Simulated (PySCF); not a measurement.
```yaml
atoms:
  - { symbol: N, position_ang: [3.5115, -0.5205, -0.6530] }
  - { symbol: C, position_ang: [2.5272, -0.2712, -0.1221] }
  - { symbol: Si, position_ang: [0.9191, 0.1569, 0.7366] }
  - { symbol: C, position_ang: [-0.0553, 1.4636, -0.1563] }
  - { symbol: C, position_ang: [-1.2405, 0.9205, -0.6413] }
  - { symbol: C, position_ang: [-1.4656, -0.4104, -0.4034] }
  - { symbol: C, position_ang: [-0.4152, -1.1588, 0.3396] }
  - { symbol: H, position_ang: [1.2331, 0.3249, 2.1587] }
  - { symbol: H, position_ang: [0.1893, 2.5000, -0.3124] }
  - { symbol: H, position_ang: [-1.9565, 1.5207, -1.1851] }
  - { symbol: H, position_ang: [-2.3569, -0.9184, -0.7371] }
  - { symbol: H, position_ang: [-0.0478, -1.9863, -0.2717] }
  - { symbol: H, position_ang: [-0.8469, -1.6204, 1.2298] }
```

Geometry: GFN2-xTB.

These are results of UKS B3LYP, pcH-1 on C H N Si, non-relativistic, mean-field spin-orbit, GIAO (PySCF), not measurements.

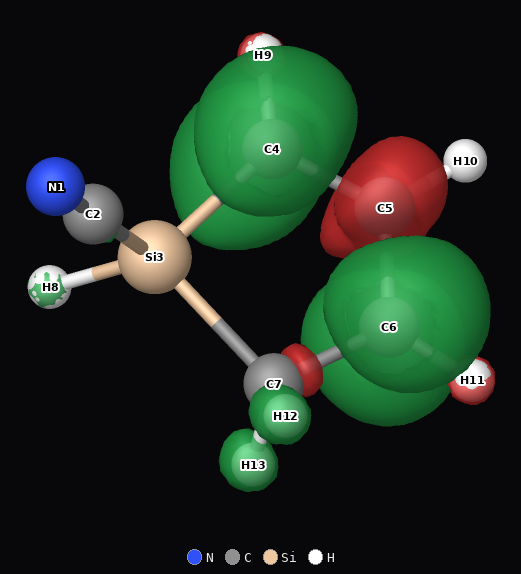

C5H6NSi (doublet). Isosurfaces of the spin density at +0.02 (green) and −0.02 e/Å³ (red), seen at a tilt.

Which atoms carry the spin?

Answer. The unpaired spin (1 electron) lies mostly on C4 (about 0.4) and C6 (about 0.4), in electrons by Hirshfeld's partition.

The PySCF run behind this (13 atoms in its input) needed 57 s of wall time on one thread of Arm Neoverse V2, with a peak memory of 0.88 GiB. The host was shared with other jobs, which can slow a run.
